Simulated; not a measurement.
**Nudged elastic band of WH₃O₂F₅ (part 1 of 2)**

- system: WH₃O₂F₅
- method: RKS PBE/def2-SVP

The run did not end well. It belongs to a series of runs on one base structure; here: band between the two ends.

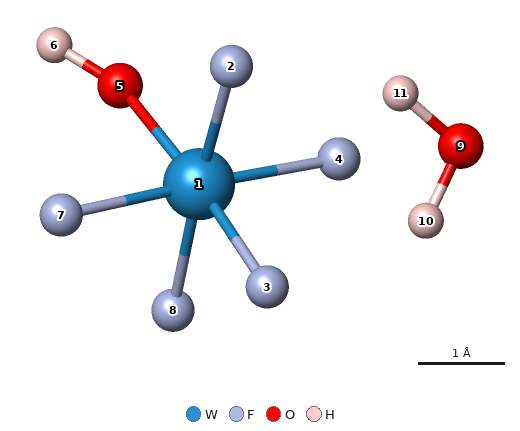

Fig. 1: The input geometry (ball-and-stick view, seen at a tilt; atoms are numbered from 1 in the order of the input). Sticks mark near contacts. Bond lengths as drawn: F–W 1.86 to 1.88 Å, H–O 0.97 to 0.98 Å and O–W 1.85 Å.

Input
```yaml
crystal:
  periodic: [false, false, false]
  atoms:
    - { symbol: W, position_ang: [-0.292119, -0.081207, -0.060674] }
    - { symbol: F, position_ang: [-0.063948, 0.186858, 1.783803] }
    - { symbol: F, position_ang: [1.578186, -0.094046, -0.212411] }
    - { symbol: F, position_ang: [-0.35129, 1.758907, -0.336126] }
    - { symbol: O, position_ang: [-2.130108, -0.22304, 0.104961] }
    - { symbol: H, position_ang: [-2.989482, -0.661533, 0.221387] }
    - { symbol: F, position_ang: [-0.147169, -1.935206, 0.201509] }
    - { symbol: F, position_ang: [-0.359353, -0.344671, -1.911058] }
    - { symbol: O, position_ang: [2.315068, 2.007488, 1.744028] }
    - { symbol: H, position_ang: [2.761204, 1.355784, 1.171432] }
    - { symbol: H, position_ang: [1.863811, 1.432066, 2.389549] }
basis:
  gaussian: { orbitals: def2-SVP }
hamiltonian:
  xc: pbe
neb:
  order_check: false
  images: 9
  f_tol: 0.03
  max_iterations: 60
  final_atoms:
    - { symbol: W, position_ang: [0.20669512, 0.0461885, -0.46965862] }
    - { symbol: F, position_ang: [-0.69420929, 0.81307273, 2.88843912] }
    - { symbol: F, position_ang: [1.99149386, 0.25025949, -1.05133123] }
    - { symbol: F, position_ang: [-0.09344608, 1.77843228, -1.12629169] }
    - { symbol: O, position_ang: [-1.25273724, 0.05563798, 0.62825428] }
    - { symbol: H, position_ang: [-1.30172653, 0.32894687, 1.62688063] }
    - { symbol: F, position_ang: [0.63558848, -1.74836482, -0.12690437] }
    - { symbol: F, position_ang: [-0.56321979, -0.56394939, -2.06138303] }
    - { symbol: O, position_ang: [1.06086968, 0.6991611, 1.21109261] }
    - { symbol: H, position_ang: [2.01951316, 0.88930374, 1.18220757] }
    - { symbol: H, position_ang: [0.17597863, 0.85271151, 2.39509473] }
  initial_path:
    images:
      - { positions_ang: [[-0.292119, -0.081207, -0.060674], [-0.063948, 0.186858, 1.783803], [1.578186, -0.094046, -0.212411], [-0.35129, 1.758907, -0.336126], [-2.130108, -0.22304, 0.104961], [-2.989482, -0.661533, 0.221387], [-0.147169, -1.935206, 0.201509], [-0.359353, -0.344671, -1.911058], [2.315068, 2.007488, 1.744028], [2.761204, 1.355784, 1.171432], [1.863811, 1.432066, 2.389549]] }
      - { positions_ang: [[-0.2323156, -0.06948666, -0.04595666], [-0.05250271, 0.16424661, 1.86919383], [1.63389021, -0.07486463, -0.16526833], [-0.28444978, 1.77221672, -0.28256068], [-2.09066675, -0.18808435, 0.08437231], [-2.8464199, -0.55673311, 0.36679843], [-0.11155821, -1.92229805, 0.18003215], [-0.28381223, -0.29647166, -1.89590134], [2.14297247, 1.91793173, 1.52711636], [2.64650443, 1.31264271, 1.17977348], [1.66315808, 1.34230069, 2.27880045]] }
      - { positions_ang: [[-0.1725122, -0.05776633, -0.03123933], [-0.04105742, 0.14163522, 1.95458466], [1.68959442, -0.05568325, -0.11812565], [-0.21760957, 1.78552645, -0.22899536], [-2.05122549, -0.1531287, 0.06378362], [-2.70335781, -0.45193322, 0.51220985], [-0.07594742, -1.9093901, 0.15855531], [-0.20827147, -0.24827232, -1.88074468], [1.97087693, 1.82837546, 1.31020472], [2.53180486, 1.26950142, 1.18811496], [1.46250516, 1.25253537, 2.16805189]] }
      - { positions_ang: [[-0.11270879, -0.04604599, -0.01652199], [-0.02961214, 0.11902383, 2.03997549], [1.74529863, -0.03650188, -0.07098298], [-0.15076935, 1.79883617, -0.17543004], [-2.01178424, -0.11817305, 0.04319493], [-2.56029571, -0.34713333, 0.65762128], [-0.04033664, -1.89648215, 0.13707846], [-0.1327307, -0.20007298, -1.86558803], [1.7987814, 1.73881919, 1.09329309], [2.41710529, 1.22636014, 1.19645644], [1.26185225, 1.16277006, 2.05730334]] }
      - { positions_ang: [[-0.05290539, -0.03432565, -0.00180465], [-0.01816685, 0.09641244, 2.12536633], [1.80100284, -0.0173205, -0.0238403], [-0.08392913, 1.8121459, -0.12186472], [-1.97234299, -0.0832174, 0.02260625], [-2.41723361, -0.24233345, 0.80303271], [-0.00472585, -1.8835742, 0.11560162], [-0.05718993, -0.15187365, -1.85043137], [1.62668587, 1.64926292, 0.87638145], [2.30240572, 1.18321885, 1.20479792], [1.06119933, 1.07300475, 1.94655478]] }
      - { positions_ang: [[0.00689801, -0.02260532, 0.01291269], [-0.00672156, 0.07380105, 2.21075716], [1.85670704, 0.00186087, 0.02330237], [-0.01708892, 1.82545562, -0.0682994], [-1.93290173, -0.04826175, 0.00201756], [-2.27417152, -0.13753356, 0.94844413], [0.03088494, -1.87066625, 0.09412477], [0.01835083, -0.10367431, -1.83527471], [1.45459033, 1.55970666, 0.65946981], [2.18770616, 1.14007756, 1.2131394], [0.86054641, 0.98323943, 1.83580623]] }
      - { positions_ang: [[0.04685743, -0.00884655, -0.08360158], [-0.14421911, 0.22165539, 2.34629355], [1.88366441, 0.0515406, -0.19162435], [-0.03236035, 1.81605095, -0.27989786], [-1.79686883, -0.0274818, 0.1272649], [-2.07968252, -0.04423747, 1.08413143], [0.15182565, -1.84620597, 0.04991894], [-0.09796329, -0.19572932, -1.88049637], [1.3758462, 1.38759754, 0.76979437], [2.15406756, 1.08992279, 1.20695303], [0.72363286, 0.95713385, 1.94766393]] }
      - { positions_ang: [[0.08681686, 0.00491221, -0.18011584], [-0.28171665, 0.36950972, 2.48182994], [1.91062177, 0.10122032, -0.40655107], [-0.04763178, 1.80664628, -0.49149632], [-1.66083594, -0.00670186, 0.25251225], [-1.88519352, 0.04905861, 1.21981873], [0.27276635, -1.82174568, 0.00571311], [-0.21427742, -0.28778434, -1.92571804], [1.29710207, 1.21548843, 0.88011893], [2.12042896, 1.03976803, 1.20076667], [0.5867193, 0.93102826, 2.05952163]] }
      - { positions_ang: [[0.12677628, 0.01867097, -0.2766301], [-0.4192142, 0.51736406, 2.61736633], [1.93757913, 0.15090004, -0.62147779], [-0.06290322, 1.79724162, -0.70309477], [-1.52480304, 0.01407809, 0.37775959], [-1.69070452, 0.1423547, 1.35550603], [0.39370706, -1.79728539, -0.03849272], [-0.33059154, -0.37983936, -1.9709397], [1.21835794, 1.04337932, 0.99044349], [2.08679036, 0.98961327, 1.1945803], [0.44980574, 0.90492268, 2.17137933]] }
      - { positions_ang: [[0.1667357, 0.03242974, -0.37314436], [-0.55671175, 0.66521839, 2.75290273], [1.96453649, 0.20057977, -0.83640451], [-0.07817465, 1.78783695, -0.91469323], [-1.38877014, 0.03485804, 0.50300694], [-1.49621553, 0.23565078, 1.49119333], [0.51464777, -1.7728251, -0.08269854], [-0.44690567, -0.47189437, -2.01616136], [1.13961381, 0.87127021, 1.10076805], [2.05315176, 0.9394585, 1.18839394], [0.31289218, 0.8788171, 2.28323703]] }
      - { positions_ang: [[0.20669512, 0.0461885, -0.46965862], [-0.69420929, 0.81307273, 2.88843912], [1.99149386, 0.25025949, -1.05133123], [-0.09344608, 1.77843228, -1.12629169], [-1.25273724, 0.05563798, 0.62825428], [-1.30172653, 0.32894687, 1.62688063], [0.63558848, -1.74836482, -0.12690437], [-0.56321979, -0.56394939, -2.06138303], [1.06086968, 0.6991611, 1.21109261], [2.01951316, 0.88930374, 1.18220757], [0.17597863, 0.85271151, 2.39509473]] }
```

Run on 4 threads of Intel Xeon (Sapphire Rapids), 16 GiB of memory available, shared host.

Command:
```bash
dft run input.yaml --threads 4 --pin off --max-ram 5120MiB --backend cpu --events-out ev --progress --plain --runs-dir out
```

What the program printed
```
Engine: dft, x86_64-unknown-linux-gnu
Functional definition: PBE
  parameter kappa = 0.804
  parameter beta = 0.06672455060314922
  exchange = pbe_x(kappa = kappa, mu = beta*pi^2/3)
  correlation = pbe_c(beta = beta)
1507 factors; their error is unknown
mean field evaluation 1: about -19510.6926 eV, gradient 1.1e2 eV
mean field evaluation 2: about -19140.6381 eV, gradient 3.4e2 eV
mean field evaluation 4: about -19530.5912 eV, gradient 2.1e1 eV
mean field evaluation 8: about -19531.4695 eV, gradient 9.8e-1 eV
mean field evaluation 16: about -19531.3912 eV, gradient 2.7e-2 eV
mean field -19531.39116818 eV, -717.7653865783 hartree, gradient 5.1e-5 eV, S^2 0.000000; 1 other end points of the search recorded, 0 dependent functions left out
the calculation of the forces begins
reference -19531.39123894 eV, -717.7653891785 hartree; 39, 39 occupied and 106, 106 virtual orbitals, 1507 factors
1507 factors; their error is unknown
mean field evaluation 32: about -19515.0766 eV, gradient 9.6e1 eV
mean field -19531.69614889 eV, -717.7765944126 hartree, gradient 2.8e-5 eV, S^2 0.000000; 0 other end points of the search recorded, 0 dependent functions left out
[... from here on the field's lines of each further geometry are left out, up to the last ...]
NEB iter   1: max|band force component| = 1.406e1 eV/Å  barrier→ = 8.6818 eV  barrier← = 8.9868 eV  Δτ_max = 0.2000 Å  (668 SCF iters)
NEB iter   2: max|band force component| = 8.011e0 eV/Å  barrier→ = 4.1978 eV  barrier← = 4.5028 eV  Δτ_max = 0.2000 Å  (377 SCF iters)
NEB iter   3: max|band force component| = 4.463e0 eV/Å  barrier→ = 1.9215 eV  barrier← = 2.2265 eV  Δτ_max = 0.2000 Å  (357 SCF iters)
NEB iter   4: max|band force component| = 1.714e0 eV/Å  barrier→ = 1.1880 eV  barrier← = 1.4930 eV  Δτ_max = 0.2000 Å  (333 SCF iters)
NEB iter   5: max|band force component| = 2.322e0 eV/Å  barrier→ = 1.0305 eV  barrier← = 1.3355 eV  Δτ_max = 0.0994 Å  (320 SCF iters)
NEB iter   6: max|band force component| = 1.538e0 eV/Å  barrier→ = 0.8456 eV  barrier← = 1.1506 eV  Δτ_max = 0.1019 Å  (323 SCF iters)
NEB iter   7: max|band force component| = 5.364e-1 eV/Å  barrier→ = 0.8148 eV  barrier← = 1.1198 eV  Δτ_max = 0.2000 Å  (322 SCF iters)
NEB iter   8: max|band force component| = 2.892e0 eV/Å  barrier→ = 0.7044 eV  barrier← = 1.0094 eV  Δτ_max = 0.1010 Å  (331 SCF iters)
NEB iter   9: max|band force component| = 8.790e-1 eV/Å  barrier→ = 0.6767 eV  barrier← = 0.9816 eV  Δτ_max = 0.2000 Å  (319 SCF iters)
NEB iter  10: max|band force component| = 9.242e-1 eV/Å  barrier→ = 0.7388 eV  barrier← = 1.0438 eV  Δτ_max = 0.1010 Å  (332 SCF iters)
NEB iter  11: max|band force component| = 4.975e-1 eV/Å  barrier→ = 0.7320 eV  barrier← = 1.0370 eV  CI = image 7  Δτ_max = 0.1002 Å  (319 SCF iters)
NEB iter  12: max|band force component| = 4.308e-1 eV/Å  barrier→ = 0.7100 eV  barrier← = 1.0150 eV  CI = image 7  Δτ_max = 0.1013 Å  (311 SCF iters)
NEB iter  13: max|band force component| = 3.575e-1 eV/Å  barrier→ = 0.7006 eV  barrier← = 1.0056 eV  CI = image 7  Δτ_max = 0.1011 Å  (314 SCF iters)
NEB iter  14: max|band force component| = 2.139e-1 eV/Å  barrier→ = 0.6905 eV  barrier← = 0.9955 eV  CI = image 7  Δτ_max = 0.0984 Å  (313 SCF iters)
NEB iter  15: max|band force component| = 3.269e-1 eV/Å  barrier→ = 0.6892 eV  barrier← = 0.9942 eV  CI = image 7  Δτ_max = 0.0504 Å  (299 SCF iters)
NEB iter  16: max|band force component| = 1.769e-1 eV/Å  barrier→ = 0.6866 eV  barrier← = 0.9916 eV  CI = image 7  Δτ_max = 0.0505 Å  (294 SCF iters)
NEB iter  17: max|band force component| = 1.334e-1 eV/Å  barrier→ = 0.6854 eV  barrier← = 0.9904 eV  CI = image 7  Δτ_max = 0.0508 Å  (294 SCF iters)
NEB iter  18: max|band force component| = 8.289e-2 eV/Å  barrier→ = 0.6848 eV  barrier← = 0.9898 eV  CI = image 7  Δτ_max = 0.0510 Å  (295 SCF iters)
NEB iter  19: max|band force component| = 1.048e-1 eV/Å  barrier→ = 0.6844 eV  barrier← = 0.9894 eV  CI = image 7  Δτ_max = 0.0251 Å  (293 SCF iters)
NEB iter  20: max|band force component| = 9.408e-2 eV/Å  barrier→ = 0.6844 eV  barrier← = 0.9894 eV  CI = image 7  Δτ_max = 0.0250 Å  (292 SCF iters)
NEB iter  21: max|band force component| = 1.376e-1 eV/Å  barrier→ = 0.6843 eV  barrier← = 0.9893 eV  CI = image 7  Δτ_max = 0.0251 Å  (292 SCF iters)
NEB iter  22: max|band force component| = 1.335e-1 eV/Å  barrier→ = 0.6843 eV  barrier← = 0.9893 eV  CI = image 7  Δτ_max = 0.0503 Å  (297 SCF iters)
NEB iter  23: max|band force component| = 1.679e-1 eV/Å  barrier→ = 0.6843 eV  barrier← = 0.9893 eV  CI = image 7  Δτ_max = 0.0503 Å  (293 SCF iters)
NEB iter  24: max|band force component| = 1.327e-1 eV/Å  barrier→ = 0.6843 eV  barrier← = 0.9892 eV  CI = image 7  Δτ_max = 0.0503 Å  (292 SCF iters)
NEB iter  25: max|band force component| = 1.104e-1 eV/Å  barrier→ = 0.6843 eV  barrier← = 0.9892 eV  CI = image 7  Δτ_max = 0.0502 Å  (298 SCF iters)
NEB iter  26: max|band force component| = 9.996e-2 eV/Å  barrier→ = 0.6842 eV  barrier← = 0.9892 eV  CI = image 7  Δτ_max = 0.0502 Å  (290 SCF iters)
NEB iter  27: max|band force component| = 1.107e-1 eV/Å  barrier→ = 0.6842 eV  barrier← = 0.9892 eV  CI = image 7  Δτ_max = 0.0251 Å  (278 SCF iters)
NEB iter  28: max|band force component| = 6.572e-2 eV/Å  barrier→ = 0.6842 eV  barrier← = 0.9892 eV  CI = image 7  Δτ_max = 0.0506 Å  (286 SCF iters)
NEB iter  29: max|band force component| = 7.061e-2 eV/Å  barrier→ = 0.6842 eV  barrier← = 0.9892 eV  CI = image 7  Δτ_max = 0.0504 Å  (285 SCF iters)
NEB iter  30: max|band force component| = 6.721e-2 eV/Å  barrier→ = 0.6842 eV  barrier← = 0.9892 eV  CI = image 7  Δτ_max = 0.0501 Å  (287 SCF iters)
NEB iter  31: max|band force component| = 5.477e-2 eV/Å  barrier→ = 0.6842 eV  barrier← = 0.9891 eV  CI = image 7  Δτ_max = 0.0499 Å  (287 SCF iters)
NEB iter  32: max|band force component| = 7.332e-2 eV/Å  barrier→ = 0.6841 eV  barrier← = 0.9891 eV  CI = image 7  Δτ_max = 0.0251 Å  (292 SCF iters)
NEB iter  33: max|band force component| = 6.719e-2 eV/Å  barrier→ = 0.6841 eV  barrier← = 0.9890 eV  CI = image 7  Δτ_max = 0.0505 Å  (294 SCF iters)
NEB iter  34: max|band force component| = 1.137e-1 eV/Å  barrier→ = 0.6843 eV  barrier← = 0.9893 eV  CI = image 7  Δτ_max = 0.0251 Å  (287 SCF iters)
NEB iter  35: max|band force component| = 7.934e-2 eV/Å  barrier→ = 0.6841 eV  barrier← = 0.9890 eV  CI = image 7  Δτ_max = 0.0510 Å  (285 SCF iters)
NEB iter  36: max|band force component| = 1.270e-1 eV/Å  barrier→ = 0.6840 eV  barrier← = 0.9890 eV  CI = image 7  Δτ_max = 0.0505 Å  (294 SCF iters)
NEB iter  37: max|band force component| = 1.166e-1 eV/Å  barrier→ = 0.6840 eV  barrier← = 0.9889 eV  CI = image 7  Δτ_max = 0.0998 Å  (291 SCF iters)
NEB iter  38: max|band force component| = 1.080e-1 eV/Å  barrier→ = 0.6839 eV  barrier← = 0.9889 eV  CI = image 7  Δτ_max = 0.0997 Å  (293 SCF iters)
NEB iter  39: max|band force component| = 1.616e-1 eV/Å  barrier→ = 0.6839 eV  barrier← = 0.9889 eV  CI = image 7  Δτ_max = 0.0486 Å  (291 SCF iters)
NEB iter  40: max|band force component| = 1.393e-1 eV/Å  barrier→ = 0.6838 eV  barrier← = 0.9888 eV  CI = image 7  Δτ_max = 0.0501 Å  (293 SCF iters)
NEB iter  41: max|band force component| = 1.195e-1 eV/Å  barrier→ = 0.6837 eV  barrier← = 0.9887 eV  CI = image 7  Δτ_max = 0.0480 Å  (290 SCF iters)
NEB iter  42: max|band force component| = 7.748e-2 eV/Å  barrier→ = 0.6837 eV  barrier← = 0.9887 eV  CI = image 7  Δτ_max = 0.0497 Å  (291 SCF iters)
NEB iter  43: max|band force component| = 6.470e-2 eV/Å  barrier→ = 0.6836 eV  barrier← = 0.9885 eV  CI = image 7  Δτ_max = 0.0499 Å  (292 SCF iters)
NEB iter  44: max|band force component| = 7.982e-2 eV/Å  barrier→ = 0.6836 eV  barrier← = 0.9886 eV  CI = image 7  Δτ_max = 0.0250 Å  (291 SCF iters)
NEB iter  45: max|band force component| = 6.031e-2 eV/Å  barrier→ = 0.6835 eV  barrier← = 0.9885 eV  CI = image 7  Δτ_max = 0.0250 Å  (284 SCF iters)
NEB iter  46: max|band force component| = 1.147e-1 eV/Å  barrier→ = 0.6833 eV  barrier← = 0.9883 eV  CI = image 7  Δτ_max = 0.0500 Å  (288 SCF iters)
NEB iter  47: max|band force component| = 2.860e-1 eV/Å  barrier→ = 0.6833 eV  barrier← = 0.9883 eV  CI = image 7  Δτ_max = 0.0500 Å  (293 SCF iters)
NEB iter  48: max|band force component| = 5.201e-1 eV/Å  barrier→ = 0.6832 eV  barrier← = 0.9882 eV  CI = image 7  Δτ_max = 0.0998 Å  (291 SCF iters)
NEB iter  49: max|band force component| = 7.573e-1 eV/Å  barrier→ = 0.6830 eV  barrier← = 0.9880 eV  CI = image 7  Δτ_max = 0.1997 Å  (312 SCF iters)
NEB iter  50: max|band force component| = 6.536e-1 eV/Å  barrier→ = 0.6829 eV  barrier← = 0.9878 eV  CI = image 7  Δτ_max = 0.1969 Å  (312 SCF iters)
NEB iter  51: max|band force component| = 3.395e-1 eV/Å  barrier→ = 0.6827 eV  barrier← = 0.9876 eV  CI = image 7  Δτ_max = 0.1968 Å  (311 SCF iters)
NEB iter  52: max|band force component| = 3.123e-1 eV/Å  barrier→ = 0.6824 eV  barrier← = 0.9874 eV  CI = image 7  Δτ_max = 0.2000 Å  (307 SCF iters)
NEB iter  53: max|band force component| = 6.474e-1 eV/Å  barrier→ = 0.6821 eV  barrier← = 0.9871 eV  CI = image 7  Δτ_max = 0.1003 Å  (316 SCF iters)
NEB iter  54: max|band force component| = 1.742e-1 eV/Å  barrier→ = 0.6818 eV  barrier← = 0.9868 eV  CI = image 7  Δτ_max = 0.1980 Å  (298 SCF iters)
NEB iter  55: max|band force component| = 1.561e-1 eV/Å  barrier→ = 0.6813 eV  barrier← = 0.9862 eV  CI = image 7  Δτ_max = 0.1121 Å  (301 SCF iters)
NEB iter  56: max|band force component| = 1.424e-1 eV/Å  barrier→ = 0.6808 eV  barrier← = 0.9857 eV  CI = image 7  Δτ_max = 0.0855 Å  (294 SCF iters)
NEB iter  57: max|band force component| = 1.352e-1 eV/Å  barrier→ = 0.6795 eV  barrier← = 0.9845 eV  CI = image 7  Δτ_max = 0.2000 Å  (291 SCF iters)
NEB iter  58: max|band force component| = 4.857e-1 eV/Å  barrier→ = 0.6794 eV  barrier← = 0.9844 eV  CI = image 7  Δτ_max = 0.0990 Å  (325 SCF iters)
NEB iter  59: max|band force component| = 3.248e-1 eV/Å  barrier→ = 0.6777 eV  barrier← = 0.9827 eV  CI = image 7  Δτ_max = 0.1005 Å  (303 SCF iters)
the calculation of the forces begins
reference -19530.98959487 eV, -717.7506290313 hartree; 39, 39 occupied and 106, 106 virtual orbitals, 1507 factors
these checks for a lower state are left out or cut short: starts, cluster_reference, orbital_swaps, neighbouring_geometries, increment
1507 factors; their error is unknown
mean field -19531.39798364 eV, -717.7656370417 hartree, gradient 1.5e-5 eV, S^2 0.000000; 0 other end points of the search recorded, 0 dependent functions left out
the calculation of the forces begins
reference -19531.39805551 eV, -717.7656396831 hartree; 39, 39 occupied and 106, 106 virtual orbitals, 1507 factors
NEB iter  60: max|band force component| = 2.684e-1 eV/Å  barrier→ = 0.6762 eV  barrier← = 0.9812 eV  CI = image 7  Δτ_max = 0.1008 Å  (314 SCF iters)
```

Run time: the PBE/def2-SVP path search behind this (11 atoms in its input) lasted 11 min of wall time on 4 threads of Intel Xeon Platinum 8488C (Sapphire Rapids). The machine was shared, and the program was a development build.
